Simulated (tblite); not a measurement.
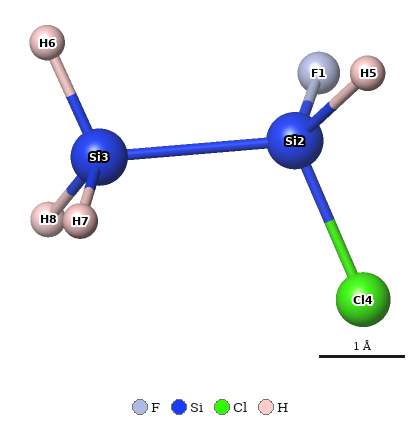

*The structure (ball-and-stick view, seen on its broad side; atoms are numbered from 1 in the order of the input).*

Bond lengths as drawn: Cl–Si 2.05 Å, F–Si 1.60 Å, H–Si 1.48 to 1.70 Å and Si–Si 2.34 Å.

## Energy and gradient calculation, with input and output: Si₂H₄ClF

- system: Si₂H₄ClF, SMILES F[SiH]([SiH3])Cl
- method: GFN2-xTB, U-SCC (tblite 0.8.0)

A bond length was changed on purpose from its optimised value.

## Output
```
------------------------------------------------------------
  cycle        total energy    energy error   density error
------------------------------------------------------------
      1     -14.65366549579  -1.4701882E+01   2.0158772E-01
      2     -14.85062490573  -1.9695941E-01   9.8964220E-02
      3     -14.85869159674  -8.0666910E-03   5.7286468E-02
      4     -14.86178890047  -3.0973037E-03   3.2637324E-02
      5     -14.86616411600  -4.3752155E-03   1.0709420E-02
      6     -14.86620709270  -4.2976696E-05   4.2846866E-03
      7     -14.86625685169  -4.9758993E-05   2.1189078E-03
      8     -14.86627751862  -2.0666931E-05   1.5151804E-03
      9     -14.86628546419  -7.9455667E-06   1.0465939E-03
     10     -14.86629031711  -4.8529188E-06   6.2097201E-04
     11     -14.86629180727  -1.4901605E-06   3.0835744E-04
     12     -14.86629226127  -4.5400283E-07   1.3985035E-04
     13     -14.86629231388  -5.2602187E-08   9.8887474E-05
     14     -14.86629235465  -4.0770015E-08   6.1646117E-05
     15     -14.86629238547  -3.0820816E-08   2.1011092E-05
     16     -14.86629238744  -1.9736621E-09   1.0530047E-05
     17     -14.86629238783  -3.9118042E-10   5.6802888E-06
     18     -14.86629238808  -2.4659030E-10   6.3934520E-07
------------------------------------------------------------

 total:                                   0.014 sec
Potential energy: -404.532421 eV
Dipole: 1.7895 D
Charges: [-0.2495  0.5046  0.393  -0.2739 -0.0922 -0.1003 -0.1024 -0.0793]
Forces (eV/angstrom):
F    -0.182559    0.293529   -0.007515
Si    1.646617   -0.003589   -1.100334
Si   -0.086655    0.253824   -0.152405
Cl    0.181225    0.396000    0.295561
H    -1.469170   -0.952253    0.961825
H    -0.214038   -0.256380   -0.244151
H    -0.219299    0.183974    0.301749
H     0.343880    0.084895   -0.054730
```

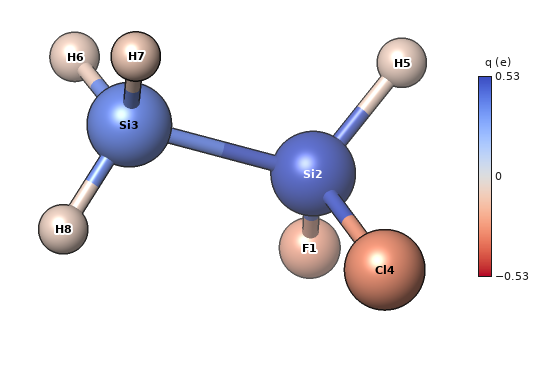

*Mulliken charges, as the colour of each atom (ball-and-stick view, seen at a tilt; atoms are numbered from 1 in the order of the input).*

By element: F −0.25, Si +0.39 to +0.50, Cl −0.27 and H −0.10 to −0.08 e.

This output came from the following input.

## The input (xtb_job.py)
```python
# GFN2-xTB energy and gradient with ASE
import json
import numpy as np
from ase import Atom, Atoms
from tblite.ase import TBLite
from ase.units import Debye

atoms = Atoms([
    Atom("F", (-1.475946, 1.670392, 0.269905)),
    Atom("Si", (-0.529846, 0.686392, -0.558995)),
    Atom("Si", (0.392054, -0.919408, 0.870005)),
    Atom("Cl", (-1.681046, -0.256508, -1.967195)),
    Atom("H", (0.596600, 1.655400, -1.392300)),
    Atom("H", (1.208754, -0.257508, 1.921005)),
    Atom("H", (1.256554, -1.820208, 0.064305)),
    Atom("H", (-0.703546, -1.700508, 1.498305)),
])
start = atoms.get_positions()

atoms.calc = TBLite(method="GFN2-xTB", charge=0, accuracy=0.1, spin_polarization=1.0)
print(f"Potential energy: {atoms.get_potential_energy():.6f} eV")
print(f"Dipole: {np.linalg.norm(atoms.get_dipole_moment()) / Debye:.4f} D")
print("Charges:", np.round(atoms.get_charges(), 4))
print("Forces (eV/angstrom):")
for a, F in zip(atoms, atoms.get_forces()):
    print(f"{a.symbol:<2} {F[0]:11.6f} {F[1]:11.6f} {F[2]:11.6f}")
json.dump(dict(energy=atoms.get_potential_energy(), forces=atoms.get_forces().tolist(), dipole=atoms.get_dipole_moment().tolist(), charges=atoms.get_charges().tolist(),
               symbols=atoms.get_chemical_symbols(), start=start.tolist(), final=atoms.positions.tolist()), open("results.json", "w"))
```

Launch command:
```bash
python xtb_job.py
```

## Summary

```csv
quantity,value
outcome,converged
total energy,−14.866292 hartree
largest force,1.998 eV/Å
dipole moment,1.79 D
hardware,"1 thread of Intel Xeon @ 2.70GHz, 189 GiB of memory available, shared host"
peak memory,0.067 GiB
```

Run time: the tblite run behind this (8 atoms in its input) took 0.24 s of wall time on one thread of Intel Xeon at 2.7 GHz. The machine was shared, so the time is rough.
